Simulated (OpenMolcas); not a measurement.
## AlH2F (SMILES [H][Al]([H])[F]): methods side by side

The species is AlH2F (4 atoms), meant as a singlet with charge 0. As SMILES, `[H][Al]([H])[F]`. Geometry: a GFN2-xTB relaxation, a rough one for these elements and not checked as a minimum.

```csv
atom,x (Å),y (Å),z (Å)
Al,0.0196,0.0327,0.0009
H,1.5469,-0.0179,0.0141
H,-0.7390,1.3588,-0.0194
F,-0.8275,-1.3736,0.0044
```

Each level gives the energy change with the Al1–H3 bond stretched from 1.528 to 1.910 Å (eV). The values are calculated.

```json
{"level": "HF/STO-3G (restricted)", "kind": "Hartree–Fock", "program": "OpenMolcas", "value (eV)": "1.58", "less FCI/STO-3G": "+0.38", "CPU time (all runs)": "3.2 s"}
{"level": "PBE/STO-3G (restricted)", "kind": "GGA", "program": "OpenMolcas", "value (eV)": "1.05", "less FCI/STO-3G": "-0.15", "CPU time (all runs)": "8 s"}
{"level": "r2SCAN/STO-3G (restricted)", "kind": "meta-GGA", "program": "OpenMolcas", "value (eV)": "1.16", "less FCI/STO-3G": "-0.04", "CPU time (all runs)": "9.7 s"}
{"level": "B3LYP/STO-3G (restricted)", "kind": "global hybrid", "program": "OpenMolcas", "value (eV)": "1.17", "less FCI/STO-3G": "-0.03", "CPU time (all runs)": "8.3 s"}
{"level": "PBE0/STO-3G (restricted)", "kind": "global hybrid", "program": "OpenMolcas", "value (eV)": "1.22", "less FCI/STO-3G": "+0.02", "CPU time (all runs)": "7.5 s"}
{"level": "B2PLYP/STO-3G (restricted)", "kind": "double hybrid", "program": "OpenMolcas", "value (eV)": "1.27", "less FCI/STO-3G": "+0.07", "CPU time (all runs)": "7.2 s"}
{"level": "MP2/STO-3G (restricted)", "kind": "perturbation theory", "program": "OpenMolcas", "value (eV)": "1.37", "less FCI/STO-3G": "+0.17", "CPU time (all runs)": "3.2 s"}
{"level": "ACPF/STO-3G (restricted)", "kind": "coupled cluster or CI", "program": "OpenMolcas", "value (eV)": "1.19", "less FCI/STO-3G": "-0.01", "CPU time (all runs)": "3.4 s"}
{"level": "FCI/STO-3G", "kind": "exact in the basis", "program": "OpenMolcas", "value (eV)": "1.20", "less FCI/STO-3G": "0.00", "CPU time (all runs)": "9.2 s"}
```

FCI/STO-3G is exact within its basis and frozen core, so for wave-function methods in that basis the difference is their error; functionals converge differently with the basis, so for them it is only a difference. The first shape isn't each level's own minimum. The values span 1.05 to 1.58 eV. All rows use very small basis sets, so even the best lies far from the true value. CPU times are rough (shared hosts): they show what a rung costs within a factor of a few.

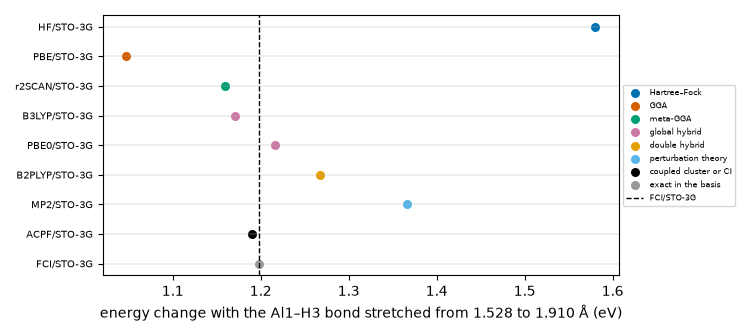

The values of the table, level by level.
